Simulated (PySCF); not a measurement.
# Excited-state calculation, with input and output: C₅H₇NO₂

- system: C₅H₇NO₂
- method: TDDFT PBE0/aug-cc-pVDZ, vertical, gas phase, core orbitals frozen in the response (PySCF 2.14.0)

The geometry comes from this level: GFN2-xTB. It belongs to a series of runs on one base structure; here: PBE0/aug-cc-pVDZ; 3 states; guess huckel; damp 0.3.

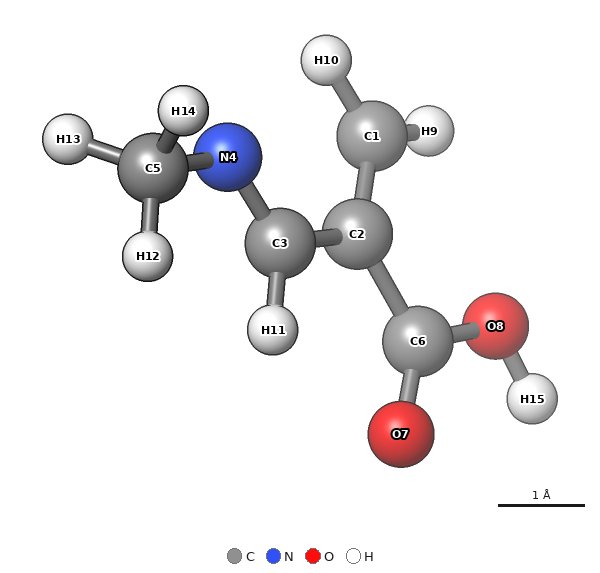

*The structure (ball-and-stick view, seen at a tilt; atoms are numbered from 1 in the order of the input).*

Bond lengths as drawn: C–C 1.34 to 1.49 Å, C–H 1.08 to 1.10 Å, C–N 1.26 to 1.42 Å, C–O 1.21 to 1.34 Å and H–O 0.97 Å.

### Input
```
{"job": {"kind": "uv", "xc": "PBE0", "basis": "aug-cc-pVDZ", "nstates": 3, "ntriplets": 0, "tda": false, "scf": {"guess": "huckel", "damp": 0.3}}, "charge": 0, "multiplicity": 1}
C     -1.201472     0.091746     1.463130
C     -0.838990     0.177227     0.179561
C      0.515229    -0.120892    -0.281781
N      1.434344    -0.416497     0.529366
C      2.747010    -0.702400     0.056499
C     -1.803508     0.571062    -0.880848
O     -1.569949     0.557946    -2.063338
O     -2.993296     0.956963    -0.397406
H     -2.205461     0.306940     1.783990
H     -0.474530    -0.202948     2.200127
H      0.663084    -0.064682    -1.368068
H      2.849335    -0.639147    -1.035190
H      3.016451    -1.704676     0.392909
H      3.437929    -0.002695     0.529387
H     -3.580590     1.200044    -1.130251
```

The first line tells a small driver script what to run in PySCF; the rest is the geometry in Å.

Run on 1 CPU thread, shared host.

Launched with:
```bash
OMP_NUM_THREADS=1 python <driver script> task.json out
```

### Output
```
final grid: 127056 points
cycle   1  E = -390.7647904125  dE =  5.196e+00  |g| = 5.949e+00  |ddm| = 3.146e+01
cycle   2  E = -360.2091351632  dE =  3.056e+01  |g| = 7.408e+00  |ddm| = 2.642e+02
cycle   3  E = -379.5412043200  dE = -1.933e+01  |g| = 6.499e+00  |ddm| = 2.664e+02
cycle   4  E = -396.5939972161  dE = -1.705e+01  |g| = 2.866e+00  |ddm| = 3.644e+01
cycle   5  E = -394.0411827879  dE =  2.553e+00  |g| = 3.966e+00  |ddm| = 1.025e+01
cycle   6  E = -399.3837238307  dE = -5.343e+00  |g| = 7.715e-01  |ddm| = 7.372e+00
cycle   7  E = -399.4210868568  dE = -3.736e-02  |g| = 6.318e-01  |ddm| = 4.771e+00
cycle   8  E = -399.5125723709  dE = -9.149e-02  |g| = 1.994e-01  |ddm| = 1.843e+00
cycle   9  E = -399.5206305358  dE = -8.058e-03  |g| = 9.332e-02  |ddm| = 4.509e-01
cycle  10  E = -399.5224758740  dE = -1.845e-03  |g| = 1.975e-02  |ddm| = 2.366e-01
cycle  11  E = -399.5225534952  dE = -7.762e-05  |g| = 1.297e-02  |ddm| = 7.581e-02
cycle  12  E = -399.5225934688  dE = -3.997e-05  |g| = 2.666e-03  |ddm| = 3.470e-02
cycle  13  E = -399.5225950684  dE = -1.600e-06  |g| = 9.459e-04  |ddm| = 7.271e-03
cycle  14  E = -399.5225952230  dE = -1.547e-07  |g| = 4.447e-04  |ddm| = 2.951e-03
cycle  15  E = -399.5225952607  dE = -3.771e-08  |g| = 2.044e-04  |ddm| = 1.079e-03
cycle  16  E = -399.5225952698  dE = -9.037e-09  |g| = 7.168e-05  |ddm| = 6.734e-04
cycle  17  E = -399.5225952700  dE = -2.170e-10  |g| = 6.728e-05  |ddm| = 3.827e-04
cycle  18  E = -399.5225952711  dE = -1.051e-09  |g| = 3.737e-06  |ddm| = 1.537e-04
cycle  19  E = -399.5225952711  dE = -1.592e-12  |g| = 3.805e-06  |ddm| = 1.746e-05
converged SCF energy = -399.5225952711

Static polarisability (au): isotropic 80.486, principal 49.955 86.572 104.932

Singlet excitations
state   eV       nm        f      main configurations
  1   3.8058    325.8   0.00060   H->L 0.96
  2   4.6958    264.0   0.00032   H-2->L 0.92
  3   5.0342    246.3   0.17386   H-1->L 0.95
```

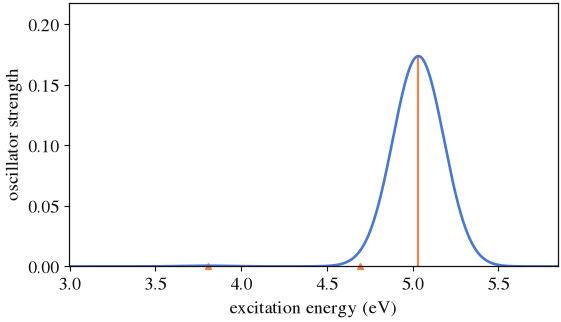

*Computed excitations as sticks (degenerate states added up, dark ones marked on the axis), with a Gaussian envelope of 0.35 eV full width at half maximum, scaled to the tallest.*

Of the 3 states the lowest lies at 3.81 eV (f = 0.001); the strongest line is at 5.03 eV, or 246 nm (f = 0.174).

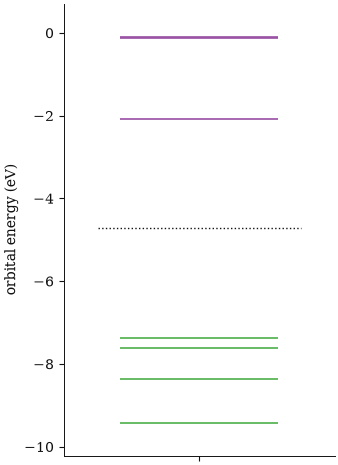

*Orbital energies near the frontier; the dotted line parts filled from empty levels, and levels within 0.02 eV of each other stand side by side.*

Highest filled −7.37 eV, lowest empty −2.07 eV, 5.30 eV apart.

### Summary

- outcome: converged
- total energy: −399.522595 hartree
- HOMO: −7.37 eV
- LUMO: −2.07 eV
- dipole moment: 1.00 D
- mean polarisability: 80.49 a.u.
- lowest excitation: 3.81 eV
- wall time: 3.1 min
- peak memory: 0.9 GiB

Settings chosen away from the usual ones: PBE0/aug-cc-pVDZ; 3 states; guess huckel; damp 0.3.
